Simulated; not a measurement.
# Dielectric response of BaTe (001) films, part 5 of 5

Wanted: ε of rocksalt BaTe (001) by finite fields on slabs, and the band edges against the vacuum where run.

Plane-wave DFT, PBEsol, built-in PAW.

So far, gap on the k-mesh (eV): step 2 (relaxation, 6 atoms, units 3) 1.57; step 21 (atoms held, 16 atoms, units 8, field 0.05 V/Å) 1.38; step 22 (atoms held, 16 atoms, units 8, field -0.05 V/Å) 1.38; step 24 (relaxing in the field, 16 atoms, units 8, field 0.05 V/Å) 1.44; step 25 (field on, atoms free, 16 atoms, units 8, field -0.05 V/Å) 1.44.

## Step 29: The same run with other settings

This step: plane-wave DFT, PBEsol, built-in PAW.

System of this step: BaTe (001), 3 units. The cell holds 6 atoms: 3 Ba and 3 Te. Its edges and angles: a = 4.950 Å, b = 4.950 Å, c = 25.000 Å, α = 90.0°, β = 90.0°, γ = 90.0°. It derives from BaTe (rocksalt BaTe). Vacuum lies along c.

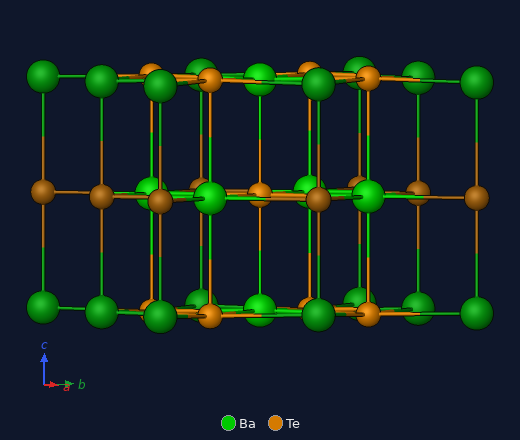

The cell of this step (barium green, tellurium orange). Some periodic images of atoms are drawn too.

An input spoilt on purpose, to show how the run answers: it repeats the earlier run at 0.05 V/Å, 3 units with scf.mixing to algorithm: anderson, beta: 1.0, ndim: 1, preconditioner: none, and scf.max_iter set to 80.

input.yaml reads:

```yaml
crystal:
  lattice:
    - [4.94974747, 0.0, 0.0]
    - [0.0, 4.94974747, 0.0]
    - [0.0, 0.0, 25.0]
  atoms:
    - { symbol: Ba, position: [0.5, 0.5, 0.3645377553] }
    - { symbol: Te, position: [0.0, 0.0, 0.3614733568] }
    - { symbol: Ba, position: [0.0, 0.0, 0.5000000046] }
    - { symbol: Te, position: [0.5, 0.5, 0.4999999904] }
    - { symbol: Ba, position: [0.5, 0.5, 0.6354622632] }
    - { symbol: Te, position: [0.0, 0.0, 0.6385266297] }
kpoints:
  mp_grid: { grid: [6, 6, 1] }
hamiltonian:
  xc: pbesol
scf:
  occupations: { method: fixed }
  convergence: { dr2_threshold: 1.0e-10 }
  mixing: { algorithm: anderson, beta: 1.0, ndim: 1, preconditioner: none }
  max_iter: 80
efield:
  axis: 3
  dipole_correction: true
  ramp_position: 0.97
  ramp_width: 0.06
  amplitude: 0.05
output:
  write_potential: true
  write_density: true
  volumetric_format: npy
```

Started as:

```
$ dft run input.yaml --threads 4 --pin off --max-ram 12288MiB --backend cpu --events-out ev --progress --plain --runs-dir out
```

Numbers of over 12 decimals in the logs are rounded to 6 here.

The log of the run:

```text
Engine: dft, aarch64-unknown-linux-gnu
Pseudopotentials: kind: paw
Pseudopotential: Ba, paw, valence charge 10, recommended cutoff 420 eV (normal), Ba.paw
Pseudopotential: Te, paw, valence charge 16, recommended cutoff 420 eV (normal), Te.paw
Functional definition: PBEsol
  exchange = pbesol_x
  correlation = pbesol_c
Crystal: 6 atoms, lattice volume = 612.500 Å³
Basis set: ecut = 420 eV, 12015 PW (Γ)
Bands: 47, of which v1, the nominal top of the filled ones, is band 39 counted from 1 (38 counted from 0)
Symmetry: 8 space group operations
k-points: 10 of 36
Non-local potential: Ba, projectors of the file, l = 0: 3, l = 1: 2, l = 2: 2, l = 3: 2
Non-local potential: Te, projectors of the file, l = 0: 2, l = 1: 2, l = 2: 2, l = 3: 2
PAW form: soft (Blöchl's): semilocal exchange-correlation on the pseudo side does not see the compensation charge
PAW frozen core: Ba, regenerated for the run's functional, and the local potential with it (the file was generated under x = pbe(κ = 0.804, μ = 0.219515), c = pbe(β = 0.066725))
PAW frozen core: Te, regenerated for the run's functional, and the local potential with it (the file was generated under x = pbe(κ = 0.804, μ = 0.219515), c = pbe(β = 0.066725))
PAW one-centre angular grid: Ba, 194 points (default); XC on 64 Gauss nodes
PAW one-centre angular grid: Te, 590 points (default); XC on 64 Gauss nodes
Initial density: superposition of atomic densities (neutral atoms: chi_scale 0, normalization atom, screened)
Initial wavefunctions: pseudopotential atomic-orbital guess
Functional: x = pbesol(κ = 0.804, μ = 0.123457), c = pbesol(β = 0.046)
SCF iter   1: F=—  HF=-38303.175867 eV  |F-HF|=—  |Δ(HF+E_count)|=         —  Δρ=1.16e-2  dr2=3.53e0  ethr=3.10e-3  p=0.071 e·Å  D=2.09e-2 V/Å  ΔV_dip=-0.52 eV  dr2_dipole=4.03e-4  V_vac-E_F(+/−)=7.70/7.09 eV  ⟨swp⟩=7.3  Hψ=1895  notcnv=0  defer=57
efield: sawtooth ramp at fractional position 0.9700 (set: `efield.ramp_position`, or a place that a band, a saddle search or an elastic batch's reference lends), width 0.0600; the density the first Hamiltonian is built on has a dipole p = 0.071 e·Å; the dipole correction subtracts the counter field D = 2.09e-2 V/Å, which shifts the + side's vacuum level by -0.52 eV against the − side's; the planar-averaged density in the ramp window peaks in size at 1.2e-6 e/Å³
SCF iter   2: F=—  HF=-38305.670855 eV  |F-HF|=—  |Δ(HF+E_count)|=    2.49e0  Δρ=1.85e-2  dr2=2.04e1  ethr=3.10e-3  p=0.018 e·Å  D=5.46e-3 V/Å  ΔV_dip=-0.14 eV  dr2_dipole=1.13e-1  V_vac-E_F(+/−)=1.02/0.02 eV  ⟨swp⟩=5.5  Hψ=1330  notcnv=0  defer=49
SCF iter   3: F=—  HF=-38366.238389 eV  |F-HF|=—  |Δ(HF+E_count)|=    6.06e1  Δρ=7.07e-2  dr2=5.38e2  ethr=3.10e-3  p=0.895 e·Å  D=2.64e-1 V/Å  ΔV_dip=-6.61 eV  dr2_dipole=2.47e1  V_vac-E_F(+/−)=14.84/20.31 eV  ⟨swp⟩=12.8  Hψ=3962  notcnv=0  defer=55
SCF iter   4: F=—  HF=-43724.378650 eV  |F-HF|=—  |Δ(HF+E_count)|=    5.36e3  Δρ=5.73e-1  dr2=4.80e4  ethr=3.10e-3  p=-12.034 e·Å  D=-3.56e0 V/Å  ΔV_dip=88.88 eV  dr2_dipole=4.30e4  V_vac-E_F(+/−)=73.42/-16.61 eV  ⟨swp⟩=46.0  Hψ=20909  notcnv=17  defer=80
SCF iter   5: F=—  HF=-184841.077499 eV  |F-HF|=—  |Δ(HF+E_count)|=    1.41e5  Δρ=1.20e0  dr2=9.64e4  ethr=3.10e-3  p=527.351 e·Å  D=1.56e2 V/Å  ΔV_dip=-3894.89 eV  dr2_dipole=9.29e4  V_vac-E_F(+/−)=-470.89/3411.68 eV  ⟨swp⟩=46.0  Hψ=31101  notcnv=390  defer=80
SCF iter   6: F=—  HF=-133952.274443 eV  |F-HF|=—  |Δ(HF+E_count)|=    5.09e4  Δρ=1.49e0  dr2=8.33e4  ethr=3.10e-3  p=-265.636 e·Å  D=-7.85e1 V/Å  ΔV_dip=1961.93 eV  dr2_dipole=3.72e4  V_vac-E_F(+/−)=1290.65/-668.56 eV  ⟨swp⟩=46.0  Hψ=30429  notcnv=390  defer=80
SCF iter   7: F=—  HF=-114572.440556 eV  |F-HF|=—  |Δ(HF+E_count)|=    1.94e4  Δρ=1.48e0  dr2=7.85e4  ethr=3.10e-3  p=235.893 e·Å  D=6.97e1 V/Å  ΔV_dip=-1742.25 eV  dr2_dipole=3.37e4  V_vac-E_F(+/−)=-588.82/1151.66 eV  ⟨swp⟩=46.0  Hψ=30616  notcnv=390  defer=80
WARN: SCF iteration 7: the Harris–Foulkes energy stands at -1.1457e5 eV, against -38303.1759 eV at iteration 1 (that of least residual so far), and has stood under the runaway watch's bar for 3 iterations running; the SCF is not ended for it (`scf.max_iter` in the input reference has the rule and what to try)
SCF iter   8: F=—  HF=-126442.595744 eV  |F-HF|=—  |Δ(HF+E_count)|=    1.19e4  Δρ=1.56e0  dr2=8.73e4  ethr=3.10e-3  p=-241.764 e·Å  D=-7.14e1 V/Å  ΔV_dip=1785.61 eV  dr2_dipole=3.53e4  V_vac-E_F(+/−)=1166.14/-618.95 eV  ⟨swp⟩=46.0  Hψ=30764  notcnv=390  defer=80
SCF iter   9: F=—  HF=-124850.550851 eV  |F-HF|=—  |Δ(HF+E_count)|=    1.59e3  Δρ=1.55e0  dr2=8.38e4  ethr=3.10e-3  p=247.389 e·Å  D=7.31e1 V/Å  ΔV_dip=-1827.16 eV  dr2_dipole=3.33e4  V_vac-E_F(+/−)=-601.56/1224.08 eV  ⟨swp⟩=46.0  Hψ=30976  notcnv=390  defer=80
[...]
SCF iter  58: F=—  HF=-123659.245392 eV  |F-HF|=—  |Δ(HF+E_count)|=    4.31e3  Δρ=1.63e0  dr2=8.54e4  ethr=3.10e-3  p=-232.511 e·Å  D=-6.87e1 V/Å  ΔV_dip=1717.27 eV  dr2_dipole=2.98e4  V_vac-E_F(+/−)=1158.67/-559.56 eV  ⟨swp⟩=46.0  Hψ=29918  notcnv=390  defer=80
SCF iter  59: F=—  HF=-118128.367930 eV  |F-HF|=—  |Δ(HF+E_count)|=    5.53e3  Δρ=1.63e0  dr2=8.62e4  ethr=3.10e-3  p=216.321 e·Å  D=6.39e1 V/Å  ΔV_dip=-1597.69 eV  dr2_dipole=3.00e4  V_vac-E_F(+/−)=-597.02/999.42 eV  ⟨swp⟩=46.0  Hψ=31345  notcnv=390  defer=80
SCF iter  60: F=—  HF=-123618.700741 eV  |F-HF|=—  |Δ(HF+E_count)|=    5.49e3  Δρ=1.64e0  dr2=8.52e4  ethr=3.10e-3  p=-234.534 e·Å  D=-6.93e1 V/Å  ΔV_dip=1732.21 eV  dr2_dipole=2.94e4  V_vac-E_F(+/−)=1131.57/-601.60 eV  ⟨swp⟩=46.0  Hψ=29878  notcnv=390  defer=80
SCF iter  61: F=—  HF=-127020.137141 eV  |F-HF|=—  |Δ(HF+E_count)|=    3.40e3  Δρ=1.58e0  dr2=9.80e4  ethr=3.10e-3  p=211.321 e·Å  D=6.24e1 V/Å  ΔV_dip=-1560.77 eV  dr2_dipole=5.06e4  V_vac-E_F(+/−)=-30.23/1529.29 eV  ⟨swp⟩=46.0  Hψ=29100  notcnv=326  defer=80
```

Wall time 10 min (4 threads of Arm Neoverse V1, shared host); peak memory 1.1 GiB.

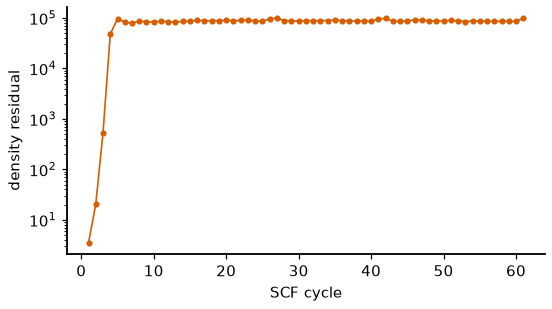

Residual by cycle in this run.

The run was cut off at its time limit.

After 61 cycles the residual stands at 98031.

The fault put into the input: mixing far too strong.

## Step 30: The same run with other settings

An input spoilt on purpose, to show how the run answers: it repeats the earlier run at 0.05 V/Å, 3 units with efield.axis from 3 to 1, and scf.max_iter set to 60.

input.yaml: that of step 29 with these lines changed.

```diff
@@ -19,6 +19,5 @@
   convergence: { dr2_threshold: 1.0e-10 }
-  mixing: { algorithm: anderson, beta: 1.0, ndim: 1, preconditioner: none }
-  max_iter: 80
+  max_iter: 60
 efield:
-  axis: 3
+  axis: 1
   dipole_correction: true
```

The log of the run:

```text
Engine: dft, aarch64-unknown-linux-gnu
Pseudopotentials: kind: paw
Pseudopotential: Ba, paw, valence charge 10, recommended cutoff 420 eV (normal), Ba.paw
Pseudopotential: Te, paw, valence charge 16, recommended cutoff 420 eV (normal), Te.paw
Functional definition: PBEsol
  exchange = pbesol_x
  correlation = pbesol_c
Crystal: 6 atoms, lattice volume = 612.500 Å³
Basis set: ecut = 420 eV, 12015 PW (Γ)
Bands: 47, of which v1, the nominal top of the filled ones, is band 39 counted from 1 (38 counted from 0)
Symmetry: 4 space group operations
k-points: 16 of 36 (time reversal used)
Non-local potential: Ba, projectors of the file, l = 0: 3, l = 1: 2, l = 2: 2, l = 3: 2
Non-local potential: Te, projectors of the file, l = 0: 2, l = 1: 2, l = 2: 2, l = 3: 2
PAW form: soft (Blöchl's): semilocal exchange-correlation on the pseudo side does not see the compensation charge
PAW frozen core: Ba, regenerated for the run's functional, and the local potential with it (the file was generated under x = pbe(κ = 0.804, μ = 0.219515), c = pbe(β = 0.066725))
PAW frozen core: Te, regenerated for the run's functional, and the local potential with it (the file was generated under x = pbe(κ = 0.804, μ = 0.219515), c = pbe(β = 0.066725))
PAW one-centre angular grid: Ba, 194 points (default); XC on 64 Gauss nodes
PAW one-centre angular grid: Te, 590 points (default); XC on 64 Gauss nodes
Initial density: superposition of atomic densities (neutral atoms: chi_scale 0, normalization atom, screened)
Initial wavefunctions: pseudopotential atomic-orbital guess
Functional: x = pbesol(κ = 0.804, μ = 0.123457), c = pbesol(β = 0.046)
Error: efield: ion 1 (Te) at fractional coordinate 0.0000 along the field axis lies inside the sawtooth ramp with 2 of the planes that the density is read on at each end, [0.9144, 0.0856] — the ramp must sit in vacuum (an ion there feels the fictitious reversed slope); set or move the ramp (efield.ramp_position / ramp_width) or move the geometry
```

The job ended after 0.32 s (4 threads; peak memory 0.62 GiB).

The program refused the input before any cycle.

The program's message: “Error: efield: ion 1 (Te) at fractional coordinate 0.0000 along the field axis lies inside the sawtooth ramp with 2 of the planes that the density is read on at each end, [0.9144, 0.0856] — the ramp m …”

The fault put into the input: the field along an axis without vacuum.

## Step 31: Outcome

```yaml
electronic_eps_from_the_thickness_series: 6.21
static_eps_from_the_thickness_series: 11.5
local_electronic_eps_middle_of_8_units: 6.22
```

The films give an electronic ε of 6.21 and a static ε of 11.5. The slope of the series and the field inside the thickest film give 6.21 and 6.22, in agreement. Ions raise ε from 6.21 to 11.5. The in-plane lattice constants are held at typed bulk values. Semilocal functionals tend to overestimate the electronic ε a little.

[Logs are printed without paths, hosts, clocks, repeated set-up lines and the standing remarks that a program may print on its own settings, such as how far it seeks lower states.]

[Hosts, paths, dates, database ids (printed as entryN), source tags and the programs' standing remarks are cut or masked in the printed files.]

[Maps of the electrostatic potential energy from the program leave out the sawtooth potential of an applied field or a dipole correction, so their vacuum need not be flat; planar profiles and work functions include it.]
